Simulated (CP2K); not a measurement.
# C3H2F4 (SMILES F/C=C/C(F)(F)F): AM1

What is the energy change on altering one bond length of C3H2F4 at AM1? 

Program for the calculation: CP2K 2026.2.

2 further runs of the same task are left out: 2 set aside as unsound or not needed.

### Step 1. Starting point

C3H2F4: 9 atoms, total charge 0, spin state singlet. SMILES: `F/C=C/C(F)(F)F`. Geometry: relaxed at PBE0-D4/def2-TZVP.

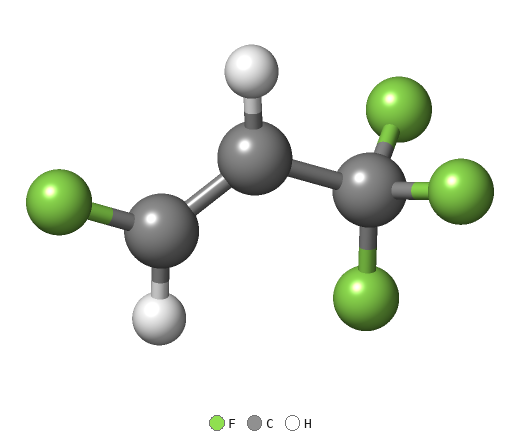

Viewed from a chosen angle; fluorine green, carbon grey, hydrogen white.

### Step 2. The energy at AM1

job.inp

```
&GLOBAL
  PROJECT_NAME job
  RUN_TYPE ENERGY
  PRINT_LEVEL MEDIUM
&END GLOBAL

&FORCE_EVAL
  METHOD Quickstep
  &DFT
    ! Quickstep
    &QS
      METHOD AM1
      EPS_DEFAULT 1.0E-10
      &SE
        &COULOMB
          CUTOFF [angstrom] 50
          RC_RANGE [angstrom] 0
        &END COULOMB
        &EXCHANGE
          CUTOFF [angstrom] 50
          RC_RANGE [angstrom] 0
        &END EXCHANGE
      &END SE
    &END QS
    &POISSON
      PERIODIC NONE
      POISSON_SOLVER ANALYTIC
    &END POISSON
    &SCF
      SCF_GUESS ATOMIC
      EPS_SCF 1.0E-06
      MAX_SCF 100
      ADDED_MOS 2
      &DIAGONALIZATION
        ALGORITHM STANDARD
      &END DIAGONALIZATION
      &MIXING
        METHOD DIRECT_P_MIXING
        ALPHA 0.4
      &END MIXING
    &END SCF
    &PRINT
      &MOMENTS
        PERIODIC F
        REFERENCE COM
        MAX_MOMENT 1
      &END MOMENTS
      &MO ON
        ENERGIES T
        OCCUPATION_NUMBERS T
        NDIGITS 6
        &EACH
          QS_SCF 0
        &END EACH
        ADD_LAST NUMERIC
      &END MO
      &HIRSHFELD OFF
      &END HIRSHFELD
    &END PRINT
  &END DFT
  ! structure
  &SUBSYS
    &CELL
      ABC 10.7 12.2 11
      PERIODIC NONE
    &END CELL
    &COORD
      UNIT bohr
      F      1.1154864    -3.8906437     2.6818048
      C      1.0441115    -2.1859974     0.8479768
      C     -0.4636632    -0.2055455     0.9668406
      C     -0.5461309     1.7062715    -1.0862713
      F     -2.8710420     1.8902364    -2.0773381
      F      0.0582414     4.0100555    -0.2211169
      F      1.0412391     1.1732365    -2.9825547
      H      2.3250056    -2.6080299    -0.6922445
      H     -1.7032857     0.1104167     2.5628844
    &END COORD
    &TOPOLOGY
      &CENTER_COORDINATES
      &END CENTER_COORDINATES
    &END TOPOLOGY
  &END SUBSYS
&END FORCE_EVAL
```

Launch:

```console
OMP_NUM_THREADS=1 cp2k.psmp -i job.inp > job.out 2>&1
```

Output:

```text
CP2K| version string:                                       CP2K version 2026.2
[...]
 GLOBAL| Method name                                                        CP2K
[...]
 GLOBAL| Run type                                                         ENERGY
[...]
                             - Atoms:                                          9
[...]
                             - Spherical basis functions:                     30
[...]
 Number of electrons:                                                         42
[...]
     1 P_Mix/Diag. 0.40E+00    0.0     0.65832750       -78.3219921265 -7.83E+01
[...]
    14 DIIS/Diag.  0.22E-06    0.0     0.00000059       -86.4526165860 -9.49E-11
  *** SCF run converged in    14 steps ***
  Core-core repulsion energy [eV]:                           4303.76153798811447
  Core Hamiltonian energy [eV]:                             -3904.70911187122738
  Two-electron integral energy [eV]:                        -5503.09552288201940
  Electronic energy [eV]:                                   -6656.25687331223708
  Total energy [eV]:                                        -2352.49533532412261
  Atomic reference energy [eV]:                              2344.42934577588494
  Heat of formation [kcal/mol]:                              -186.00615252597390
[...]
 SE_DIPOLE| Moment [Debye]         -0.53297824       1.16576811      -0.48987052
 SE_DIPOLE| Derivative [a.u.]       0.00000000       0.00000000       0.00000000
 ENERGY| Total FORCE_EVAL ( QS ) energy [hartree]            -86.452616585955582
[...]
```

Wall time 0.26 s (1 thread of Arm Neoverse V1, shared host).

### Step 3. The distorted shape

calc.inp

```
&FORCE_EVAL
  METHOD QUICKSTEP
  &DFT
    &QS
      METHOD AM1
      EPS_DEFAULT 1.0E-10
      &SE
        &COULOMB
          CUTOFF [angstrom] 50
          RC_RANGE [angstrom] 0
        &END
        &EXCHANGE
          CUTOFF [angstrom] 50
          RC_RANGE [angstrom] 0
        &END
      &END
    &END
    &POISSON
      PERIODIC NONE
      POISSON_SOLVER ANALYTIC
    &END
    &SCF
      SCF_GUESS ATOMIC
      EPS_SCF 1.0E-06
      MAX_SCF 100
      ADDED_MOS 2
      &DIAGONALIZATION
        ALGORITHM STANDARD
      &END
      &MIXING
        METHOD DIRECT_P_MIXING
        ALPHA 0.4
      &END
    &END
    &PRINT
      &MOMENTS
        PERIODIC F
        REFERENCE COM
        MAX_MOMENT 1
      &END
      &MO ON
        ENERGIES T
        OCCUPATION_NUMBERS T
        NDIGITS 6
        &EACH
          QS_SCF 0
        &END
        ADD_LAST NUMERIC
      &END
      &HIRSHFELD OFF
      &END
    &END
  &END
  &SUBSYS
    &CELL
      ABC 11.1 12.2 11
      PERIODIC NONE
    &END
    &COORD
      UNIT bohr
      F      0.4750488    -3.6796312     3.4519041
      C      0.4036738    -1.9749849     1.6180761
      C     -1.1041008     0.0054670     1.7369399
      C     -1.1865685     1.9172840    -0.3161720
      F     -3.5114796     2.1012488    -1.3072388
      F     -0.5821963     4.2210680     0.5489824
      F      0.4008015     1.3842490    -2.2124554
      H      2.3250056    -2.6080299    -0.6922445
      H     -2.3437234     0.3214292     3.3329837
    &END
    &TOPOLOGY
      &CENTER_COORDINATES
      &END
    &END
  &END
&END

&GLOBAL
  PROJECT calc
  RUN_TYPE ENERGY
  PRINT_LEVEL MEDIUM
&END
```

Launch:

```console
OMP_NUM_THREADS=1 cp2k.psmp calc.inp > calc.out
```

Output:

```text
CP2K| version string:                                       CP2K version 2026.2
[...]
 GLOBAL| Method name                                                        CP2K
[...]
 GLOBAL| Run type                                                         ENERGY
[...]
                             - Atoms:                                          9
[...]
                             - Spherical basis functions:                     30
[...]
 Number of electrons:                                                         42
[...]
     1 P_Mix/Diag. 0.40E+00    0.0     0.64941896       -78.4505818456 -7.85E+01
[...]
    15 DIIS/Diag.  0.28E-06    0.0     0.00000099       -86.3707436982 -7.32E-12
  *** SCF run converged in    15 steps ***
  Core-core repulsion energy [eV]:                           4276.01470149518991
  Core Hamiltonian energy [eV]:                             -3902.42645066631576
  Two-electron integral energy [eV]:                        -5447.71142315473298
  Electronic energy [eV]:                                   -6626.28216224368225
  Total energy [eV]:                                        -2350.26746074849189
  Atomic reference energy [eV]:                              2344.42934577588494
  Heat of formation [kcal/mol]:                              -134.63014024065404
[...]
 SE_DIPOLE| Moment [Debye]         -1.04035143       1.49057415      -0.05977614
 SE_DIPOLE| Derivative [a.u.]       0.00000000       0.00000000       0.00000000
 ENERGY| Total FORCE_EVAL ( QS ) energy [hartree]            -86.370743698219513
[...]
```

Wall time 0.26 s (1 thread of Arm Neoverse V1, shared host).

### Step 4. What came out

At AM1:

| quantity | value |
| --- | --- |
| first shape: total energy | -86.45262 Eh |
| first shape: dipole moment | 1.37 D |
| first shape: HOMO energy | -11.23 eV |
| first shape: LUMO energy | -0.13 eV |
| first shape: HOMO–LUMO gap | 11.11 eV |
| first shape: heat of formation | -186.0 kcal/mol |
| distorted shape: total energy | -86.37074 Eh |
| distorted shape: dipole moment | 1.82 D |
| distorted shape: HOMO energy | -10.96 eV |
| distorted shape: LUMO energy | 0.10 eV |
| distorted shape: HOMO–LUMO gap | 11.06 eV |
| distorted shape: heat of formation | -134.6 kcal/mol |
| energy change with the C2–H8 bond stretched from 1.083 to 1.625 Å | 2.228 eV |

**Reading.** With the C2–H8 bond stretched from 1.083 to 1.625 Å the energy rises by 2.23 eV (51 kcal/mol). The first shape isn't relaxed at this level, so the change isn't measured from a minimum.
